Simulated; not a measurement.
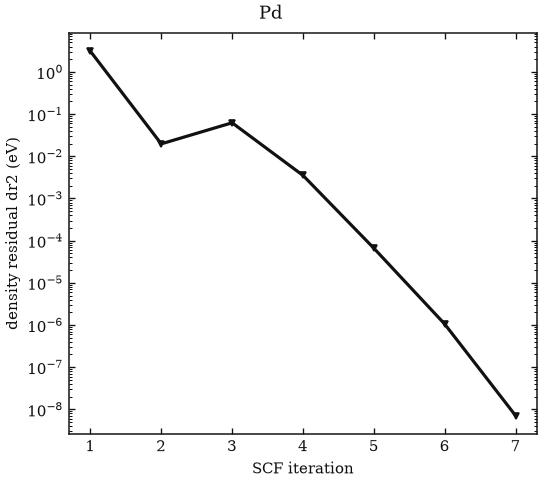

The plot shows the SCF iterations of a calculation: density residual dr2.

Pd (2 atoms in the cell), run with an electronic-structure code.

```
crystal:
  lattice:
    - [0.0, 2.9036223927, 2.9036223927]
    - [2.9036223927, 0.0, 2.9036223927]
    - [2.9036223927, 2.9036223927, 0.0]
  atoms:
    - { symbol: Pd, position: [0.0, 0.0, 0.0] }
    - { symbol: Pd, position: [0.25, 0.25, 0.25] }
kpoints:
  mp_grid: { grid: [11, 11, 11] }
  band_path:
    path:
      - [0.0, 0.0, 0.0]
      - [0.5, 0.0, 0.5]
      - [0.625, 0.25, 0.625]
      - [0.375, 0.375, 0.75]
      - [0.0, 0.0, 0.0]
      - [0.5, 0.5, 0.5]
      - [0.5, 0.25, 0.75]
      - [0.5, 0.0, 0.5]
    npoints: 5
scf:
  occupations: { method: methfessel_paxton, width: 1.0 }
  max_iter: 50
hamiltonian:
  xc: pbesol
  pseudopotentials: { kind: all_electron, lapw: { basis_error: 0.001 } }
output:
  forces: true
  stress: true
  eigenvalues: true
```

Run as:
```bash
dft run input.yaml --threads 1 --pin off --max-ram 2048MiB --backend cpu --events-out ev --progress --plain --runs-dir out
```

Q: Was self-consistency reached?

A: The run converged; it took 7 iterations. The residual comes down, with one marked jump up, by a factor of about 3, at step 3. From the first spectrum the program read the system as a metal and chose the LDOS preconditioner.

Q: What is the residual at the start and at the end?

A: It starts near 3 and ends near 7 × 10⁻⁹ eV.

Q: Is anything amiss with this input?

A: The input holds a fault (a smearing of electronvolts). The SCF closed all the same, which doesn't make the results meaningful for the real system.

Time and hardware: the run behind this (2 atoms in its input) took 28 s of wall time on one thread of AMD EPYC 7R32 (Zen 2), with a peak memory of 0.47 GiB. The host was shared with other jobs. The program was a development build.
